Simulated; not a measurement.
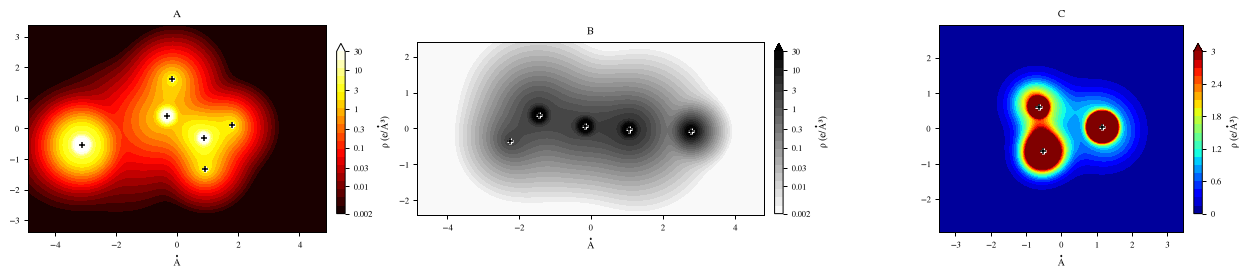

The total electron density of 3 systems, each on a plane through atoms (crosses mark nuclei in the plane).

Computed with isolated molecule in a Gaussian basis; Kohn-Sham density functional theory, functional PBE0.

System 1: COP (SMILES [C]1=PO1) (doublet), the molecular plane. Geometry: B3LYP-D4/def2-TZVP.

```xyz
3

C    -0.3081    2.9108    0.0117
O    -0.0296    2.0423   -0.8518
P    -1.8377    2.0138   -0.6444
```

System 2: BH3KN, the molecular plane. Geometry: B3LYP-D3(BJ)/def2-SVP.

```xyz
6

B     0.5771    0.5524   -0.3602
K     0.6677   -2.3192   -0.9851
N    -0.4416    1.3177    0.2242
H     1.5703    1.2146   -0.6419
H    -1.3332    0.9406    0.5215
H    -0.3697    2.3201    0.3992
```

System 3: C2HLiN (SMILES [Li][N]=C=[CH]) (doublet), the molecular plane. Geometry: PBE0-D3(BJ)/def2-SVP.

```xyz
5

C    -1.5496    1.4005    1.2722
C    -0.2963    1.5035    1.6754
Li   -4.4216    1.6068    0.6752
N    -2.7301    1.4559    1.0051
H     0.5173    0.8340    1.3926
```

### Which map belongs to which system?

Panel A is system 2, BH3KN: the plane holds B, K, N and H. B–N (1.40 Å): ρ is about 1.9 e/Å³ halfway. Panel B is system 3, C2HLiN: the plane holds C, Li, N and H. C–N (1.21 Å): ρ is about 3.2 e/Å³ halfway. Panel C is system 1, COP: the plane holds C, O and P. C–O (1.26 Å): ρ is about 3.1 e/Å³ halfway.

Time and hardware: 3 timed runs behind this (inputs of 3 to 6 atoms) needed 2.5 to 9 s of wall time each, on 1 to 2 threads of Arm Neoverse V1. Launch command of the longest: `dft run input.yaml --threads 1 --pin off --max-ram 2610MiB --events-out events.jsonl --progress --plain --runs-dir runs`. The hosts were shared with other jobs. The program was a development build.
